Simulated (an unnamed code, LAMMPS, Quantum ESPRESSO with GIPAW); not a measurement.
# NMR parameters of a model of amorphous boron-doped silica, Si11B4O28, part 3 of 4

LAMMPS, the unnamed code and Quantum ESPRESSO with GIPAW; PBE.

So far. Step 3 (Electric field gradients): The largest coupling is 7.2 MHz, on O39 (bridging Si-O-Si).

### 5. Shieldings

Level of this step: DFT, PBE, plane-wave PAW (pslibrary 1.0.0 recipes), scalar-relativistic, GIPAW shieldings (Quantum ESPRESSO with GIPAW).

Linear response to a magnetic field of long wavelength gives the induced current, and from it the shielding tensor of every atom at once.

Input file nmr.in:

```
&inputgipaw
  job = 'nmr'
  prefix = 'x'
  tmp_dir = './tmp/'
  restart_mode = 'from_scratch'
  verbosity = 'low'
  q_gipaw = 0.01
  spline_ps = .true.
  conv_threshold = 1.0d-12
  use_nmr_macroscopic_shape = .false.
  pawproj(1) = .true.
  pawproj(2) = .true.
  pawproj(3) = .true.
/
```

The run is started by

```sh
mpirun -np 5 gipaw.x -in nmr.in > nmr.out
```

Output:

```text
[banner, memory and clock lines left out]
[a note of our patched build left out]

     Parallelizing q-star over 1 images

     IMPORTANT: XC functional enforced from input :
     Exchange-correlation= PBE
                           (   1   4   3   4   0   0   0)
     Any further DFT definition will be discarded
     Please, verify this is what you really want

     Check: negative core charge=   -0.000003

     negative rho (up, down):  2.931E-04 0.000E+00
[...]
alpha_pv=     38.7254 eV

     spline_ps is .false., expect some extrapolation errors

     q-space interpolation up to    60.00 Rydberg

     GIPAW job: nmr
     NMR macroscopic correction: no
[...]
Computing the magnetic susceptibility     isolve=0    ethr=  0.1000E-11
     Starting from scratch
     k-point #    1 of     1      pool #  1

     End of magnetic susceptibility calculation

     f-sum rule (1st term):
          -210.6849          0.0415          0.0708
             0.0445       -210.7380          0.0887
             0.0664          0.0888       -210.7073

     f-sum rule (2nd term):
            -4.7904         -0.0021          0.0024
            -0.0017         -4.7580         -0.0049
             0.0022         -0.0058         -4.7692

     f-sum rule (should be  -215.5154):
          -215.4753          0.0394          0.0732
             0.0428       -215.4961          0.0838
             0.0686          0.0829       -215.4765

[... susceptibilities left out ...]
     Contributions to the NMR chemical shifts: -------------------------------

     Macroscopic shape contribution in ppm:                    0.00
             0.0000          0.0000          0.0000
             0.0000          0.0000          0.0000
             0.0000          0.0000          0.0000

     Core contribution in ppm:

     Atom  1  Si  pos: (  0.862712  0.834346  0.381731)  core sigma:         837.79
     Atom  2  Si  pos: (  0.093673  0.901001  0.178872)  core sigma:         837.79
     Atom  3  Si  pos: (  0.255351  0.840108  0.790419)  core sigma:         837.79
     Atom  4  Si  pos: (  0.418457  0.515798  0.106651)  core sigma:         837.79
     Atom  5  Si  pos: (  0.320372  0.009940  0.401592)  core sigma:         837.79
[...]
Atom 11  Si  pos: (  0.538260  0.684649  0.372186)  core sigma:         837.79
     Atom 12  B   pos: (  0.668939  0.494103  0.564356)  core sigma:         165.26
     Atom 13  B   pos: (  0.968814  0.213097  0.921667)  core sigma:         165.26
     Atom 14  B   pos: (  0.268015  0.187402  0.662084)  core sigma:         165.26
     Atom 15  B   pos: (  0.048252  0.678766  0.620047)  core sigma:         165.26
     Atom 16  O   pos: (  0.431992  0.354588  0.186294)  core sigma:         271.07
     Atom 17  O   pos: (  0.750245  0.363352  0.576911)  core sigma:         271.07
     Atom 18  O   pos: (  0.183271  0.882787  0.335598)  core sigma:         271.07
     Atom 19  O   pos: (  0.398766  0.065884  0.245370)  core sigma:         271.07
     Atom 20  O   pos: (  0.257939  0.089987  0.781020)  core sigma:         271.07
[...]
Atom 43  O   pos: (  0.696855  0.768970  0.341434)  core sigma:         271.07

     Bare contribution in ppm:

     Atom  1  Si  pos: (  0.862712  0.834346  0.381731)  bare sigma:         -25.48
[...]
Atom  2  Si  pos: (  0.093673  0.901001  0.178872)  bare sigma:         -26.31
[...]
Atom  3  Si  pos: (  0.255351  0.840108  0.790419)  bare sigma:         -25.82
[...]
Atom  4  Si  pos: (  0.418457  0.515798  0.106651)  bare sigma:         -25.87
[...]
Atom  5  Si  pos: (  0.320372  0.009940  0.401592)  bare sigma:         -26.40
[...]
Atom 11  Si  pos: (  0.538260  0.684649  0.372186)  bare sigma:         -26.05
[...]
Atom 19  O   pos: (  0.398766  0.065884  0.245370)  Total sigma:         195.21
[...]
O      19    anisotropy:     69.78    eta:    0.3145
[...]
Atom 20  O   pos: (  0.257939  0.089987  0.781020)  Total sigma:         174.74
[...]
O      20    anisotropy:    -96.81    eta:    0.2522
[...]
Atom 21  O   pos: (  0.834380  0.068478  0.478914)  Total sigma:         196.98
[...]
O      21    anisotropy:     77.26    eta:    0.1372
[...]
Atom 22  O   pos: (  0.576618  0.520444  0.443751)  Total sigma:         157.82
[...]
O      22    anisotropy:   -105.04    eta:    0.5063
[...]
Atom 23  O   pos: (  0.259265  0.516917  0.016692)  Total sigma:         208.41
[...]
O      23    anisotropy:     68.26    eta:    0.3141
[...]
Atom 24  O   pos: (  0.146073  0.792895  0.651633)  Total sigma:         167.25
[...]
O      24    anisotropy:    -92.87    eta:    0.1891
[...]
Atom 25  O   pos: (  0.565785  0.550938  0.002849)  Total sigma:         191.09
[...]
O      25    anisotropy:     77.02    eta:    0.2761
[...]
Atom 26  O   pos: (  0.948933  0.715664  0.491526)  Total sigma:         184.46
[...]
O      26    anisotropy:    -94.50    eta:    0.3625
[...]
Atom 27  O   pos: (  0.690770  0.822314  0.856470)  Total sigma:         209.97
[...]
O      27    anisotropy:     70.24    eta:    0.2010
[...]
Atom 28  O   pos: (  0.675662  0.607118  0.668419)  Total sigma:         167.67
[...]
O      28    anisotropy:   -107.67    eta:    0.4483
[...]
Atom 29  O   pos: (  0.427128  0.648636  0.231685)  Total sigma:         196.21
[...]
O      29    anisotropy:     73.42    eta:    0.2519
[...]
Atom 30  O   pos: (  0.606022  0.208502  0.378280)  Total sigma:         201.17
[...]
O      30    anisotropy:     80.27    eta:    0.1300
[...]
Atom 31  O   pos: (  0.045162  0.148736  0.150057)  Total sigma:         160.38
[...]
O      31    anisotropy:   -106.48    eta:    0.5525
[...]
Atom 32  O   pos: (  0.302850  0.146491  0.519240)  Total sigma:         184.21
[...]
O      32    anisotropy:    -98.46    eta:    0.1185
[...]
Atom 33  O   pos: (  0.440162  0.805027  0.469330)  Total sigma:         190.55
[...]
O      33    anisotropy:     42.73    eta:    0.7991
[...]
Atom 34  O   pos: (  0.935239  0.846386  0.213389)  Total sigma:         195.59
[...]
O      34    anisotropy:     65.52    eta:    0.4983
[...]
Atom 35  O   pos: (  0.622434  0.166752  0.074480)  Total sigma:         216.47
[...]
O      35    anisotropy:     96.10    eta:    0.0274
[...]
Atom 36  O   pos: (  0.242789  0.336206  0.686977)  Total sigma:         176.35
[...]
O      36    anisotropy:    -98.28    eta:    0.3379
[...]
Atom 37  O   pos: (  0.866006  0.123322  0.847638)  Total sigma:         179.14
[...]
O      37    anisotropy:   -106.22    eta:    0.7008
[...]
Atom 38  O   pos: (  0.178739  0.824521  0.036597)  Total sigma:         208.93
[...]
O      38    anisotropy:     75.25    eta:    0.3911
[...]
Atom 39  O   pos: (  0.414395  0.752502  0.780497)  Total sigma:         197.41
[...]
O      39    anisotropy:     79.98    eta:    0.3706
[...]
Atom 40  O   pos: (  0.624143  0.122206  0.680229)  Total sigma:         192.59
[...]
O      40    anisotropy:     60.99    eta:    0.2538
[...]
Atom 41  O   pos: (  0.008021  0.324678  0.876397)  Total sigma:         191.26
[...]
O      41    anisotropy:   -104.84    eta:    0.4599
[...]
Atom 42  O   pos: (  0.047076  0.551883  0.705518)  Total sigma:         182.79
[...]
O      42    anisotropy:    -99.92    eta:    0.3895
[...]
Atom 43  O   pos: (  0.696855  0.768970  0.341434)  Total sigma:         206.98
[...]
O      43    anisotropy:     84.93    eta:    0.1507
[...]
```

This build of gipaw.x prints that it isn't audited and that its numbers are no references by themselves.

The f-sum rule, a check on cutoff and mesh, is missed by at most 0.040 electrons on its diagonal, or 9.3e-4 an atom. Its off-diagonal terms don't vanish on a single k-point.

### 6. Sites, surroundings and shifts

A spectrum shows classes of sites and no single atoms, so each atom is labelled by its neighbours.

Shifts follow from reference lines fitted to measured solids with this functional and these files. 29Si: δ = (307.6 − σ) / 1.246, zero at TMS, fitted to 11 measured sites in Al2Si2O5(OH)4, Al2SiO5, BaSiO3, Li2Si2O5, LiAlSi2O6, Mg3Si4O10(OH)2, Na2Si2O5, SiO2 and SrLi2SiO4 and others, with a scatter of 1.4 ppm (standard error over the points kept); 11B: δ = (94.1 − σ) / 0.982, zero at BF3·OEt2, fitted to 4 measured sites in BN, Ca(BH4)2, CaB2Si2O8 and Na2Al2B2O7, with a scatter of 0.19 ppm (standard error over the points kept); 17O: δ = (263.5 − σ) / 1.182, zero at liquid water, fitted to 7 measured sites in Al2O3, Li2SO4·H2O, MgO, Na2Si2O5 and SiO2, with a scatter of 5.0 ppm (standard error over the points kept). Those crystals were relaxed in atoms and cell by the unnamed code on the PAW set used for this model (soft_1). The σ that goes into the lines is σ_iso plus the shape term of a spherical sample, 6.9 ppm here. The silicon line rests on four-coordinate oxides alone. NaBH4 (an ordered model of a disordered phase, 8 ppm off the line) was left out of the boron fit. Of the shifts, some of 29Si (fitted from -108.5 to -68 ppm) lie beyond the fitted range, where the error can exceed the scatter.

The shieldings hold no macroscopic shape term. Neighbours count within bond cut-offs, each next neighbour once, also across a shared edge; Qn counts bridges to any network cation, and angles are those at anions between two network cations; modifiers count anions within a fixed reach (Li 2.6, Na and Ca 3.0, Sr 3.2, Ba 3.4, K 3.45 Å to O), and bonds to H stay out of an anion's mean; (×n) marks like atoms. Qn is a tetrahedron with n bridging anions; a number in brackets is a coordination number. C_Q is for 11B and 17O.

```
atom      surroundings         further  mean bond (Å)  bridge angle (°)  σ_iso (ppm)  span (ppm)  δ_iso (ppm)  C_Q (MHz)   η_Q
 Si1                Q4  next 1 B, 3 Si          1.644               141        432.4        24.8       -105.6          -     -
 Si2                Q4  next 1 B, 3 Si          1.633               132        418.6        13.8        -94.6          -     -
 Si3                Q4  next 2 B, 2 Si          1.634               147        435.0        12.9       -107.7          -     -
 Si4                Q4       next 4 Si          1.631               141        429.1        16.8       -103.0          -     -
 Si5                Q4  next 1 B, 3 Si          1.627               132        420.1        18.9        -95.8          -     -
 Si6                Q4       next 4 Si          1.621               153        441.9        17.4       -113.3          -     -
 Si7                Q4  next 3 B, 1 Si          1.631               145        439.1        28.9       -111.0          -     -
 Si8                Q4  next 1 B, 3 Si          1.636               145        435.6        34.7       -108.3          -     -
 Si9                Q4  next 1 B, 3 Si          1.645               142        429.3        23.0       -103.2          -     -
Si10                Q4  next 1 B, 3 Si          1.639               145        437.9        14.6       -110.1          -     -
Si11                Q4  next 1 B, 3 Si          1.635               135        424.0        14.7        -98.9          -     -
 B12              B[3]       next 3 Si          1.378               133         73.9        11.1         13.6       2.53  0.07
 B13              B[3]       next 3 Si          1.375               138         75.5        14.5         11.9       2.53  0.11
 B14              B[3]       next 3 Si          1.370               139         76.3         6.7         11.1       2.37  0.13
 B15              B[3]       next 3 Si          1.374               143         77.3         8.0         10.1       2.32  0.09
 O16  bridging Si-O-Si               -          1.613               152        213.3           -         36.7      -6.36  0.15
 O17   bridging B-O-Si               -          1.517               130        179.2           -         65.6      -6.68  0.62
 O18  bridging Si-O-Si               -          1.618               132        196.6           -         50.8      -5.36  0.24
 O19  bridging Si-O-Si               -          1.634               129        195.2           -         52.0      -5.34  0.37
 O20   bridging B-O-Si               -          1.508               136        174.7           -         69.3      -6.12  0.31
 O21  bridging Si-O-Si               -          1.653               136        197.0           -         50.5      -6.70  0.36
 O22   bridging B-O-Si               -          1.508               126        157.8           -         83.6      -5.70  0.37
 O23  bridging Si-O-Si               -          1.637               149        208.4           -         40.8      -6.86  0.10
 O24   bridging B-O-Si               -          1.504               137        167.2           -         75.7      -6.18  0.27
 O25  bridging Si-O-Si               -          1.641               128        191.1           -         55.5      -5.63  0.32
 O26   bridging B-O-Si               -          1.509               144        184.5           -         61.1      -6.84  0.36
 O27  bridging Si-O-Si               -          1.637               142        210.0           -         39.5      -6.71  0.22
 O28   bridging B-O-Si               -          1.501               143        167.7           -         75.3      -6.67  0.54
 O29  bridging Si-O-Si               -          1.634               134        196.2           -         51.1      -5.95  0.28
 O30  bridging Si-O-Si               -          1.620               170        201.2           -         46.9      -6.99  0.16
 O31   bridging B-O-Si               -          1.508               124        160.4           -         81.5      -5.46  0.50
 O32   bridging B-O-Si               -          1.492               146        184.2           -         61.3      -6.55  0.35
 O33  bridging Si-O-Si               -          1.637               122        190.5           -         55.9      -5.50  0.54
 O34  bridging Si-O-Si               -          1.638               127        195.6           -         51.7      -5.72  0.27
 O35  bridging Si-O-Si               -          1.625               162        216.5           -         34.0      -6.85  0.09
 O36   bridging B-O-Si               -          1.502               134        176.4           -         67.9      -5.96  0.52
 O37   bridging B-O-Si               -          1.511               143        179.1           -         65.6      -6.91  0.59
 O38  bridging Si-O-Si               -          1.634               147        208.9           -         40.4      -6.79  0.05
 O39  bridging Si-O-Si               -          1.634               167        197.4           -         50.1      -7.19  0.13
 O40  bridging Si-O-Si               -          1.657               132        192.6           -         54.2      -6.46  0.36
 O41   bridging B-O-Si               -          1.495               147        191.3           -         55.3      -6.91  0.64
 O42   bridging B-O-Si               -          1.497               149        182.8           -         62.5      -6.85  0.44
 O43  bridging Si-O-Si               -          1.632               157        207.0           -         42.0      -6.80  0.11
```

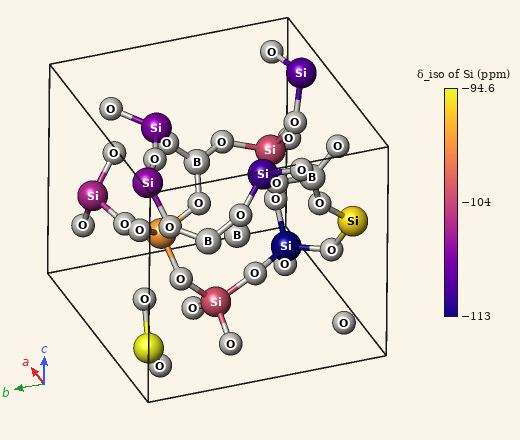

The Si atoms coloured by δ_iso. Bonds to atoms that aren't drawn are left out.

Gathered by surroundings (P_Q = |C_Q| (1 + η²/3)^½):

```
nucleus      surroundings  atoms  scale  mean (ppm)      range (ppm)  mean P_Q (MHz)
   29Si                Q4     11  δ_iso      -104.7  -113.3 to -94.6               -
    11B              B[3]      4  δ_iso        11.7     10.1 to 13.6            2.44
    17O   bridging B-O-Si     12  δ_iso        68.7     55.3 to 83.6            6.64
    17O  bridging Si-O-Si     16  δ_iso        47.0     34.0 to 55.9            6.39
```

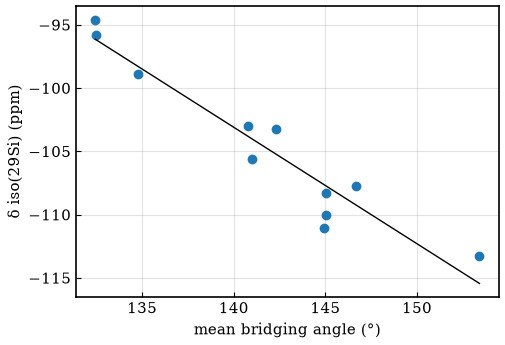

δ_iso of the Q4 sites against their mean bridging angle, with a straight-line fit.

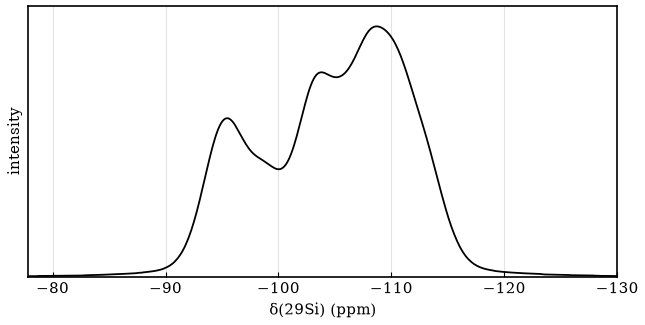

Simulated spectrum: 29Si MAS at 10 kHz, 9.4 T (79.6 MHz), lines broadened by 4 ppm; rigid lattice, with dipolar and J couplings left out. Well-separated maxima, weaker and overlapping ones left out (ppm: height): -95.4: 0.63, -108.7: 1.00.

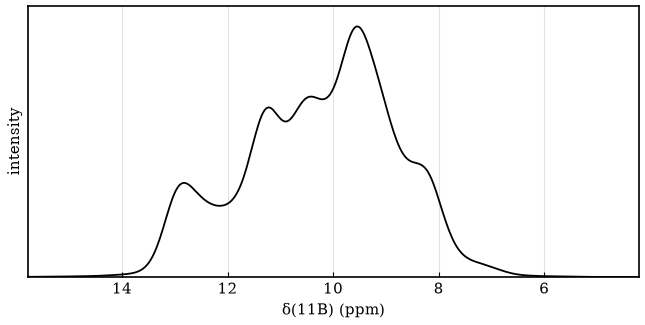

Simulated spectrum: 11B fast MAS, 23.5 T (321.1 MHz), central transition to second order, lines broadened by 0.6 ppm; rigid lattice, with dipolar and J couplings and satellite transitions left out. Well-separated maxima, weaker and overlapping ones left out (ppm: height): 12.82: 0.38, 11.22: 0.68, 9.54: 1.00.

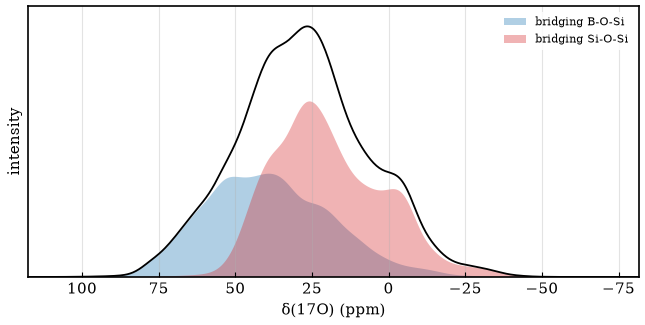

Simulated spectrum: 17O fast MAS, 16.4 T (94.7 MHz), central transition to second order, lines broadened by 8 ppm; rigid lattice, with dipolar and J couplings and satellite transitions left out. Well-separated maxima, weaker and overlapping ones left out (ppm: height): 26.3: 1.00.

(Continued in part 4 of 4.)

[Banner, clock, file and message-heading lines were taken out of the pw.x and gipaw.x logs.]

[Logs are printed without paths, hosts, clocks, repeated set-up lines and the standing remarks that a program may print on its own settings, such as how far it seeks lower states.]

[Hosts, paths, dates, database ids (printed as entryN), source tags and the programs' standing remarks are cut or masked in the printed files.]

[Where a shifted k mesh is named, it is that of the shielding runs; field gradients and relaxations by the unnamed code can have run on the unshifted mesh.]

[This study's Quantum ESPRESSO runs used a patched development version (8.0dev).]
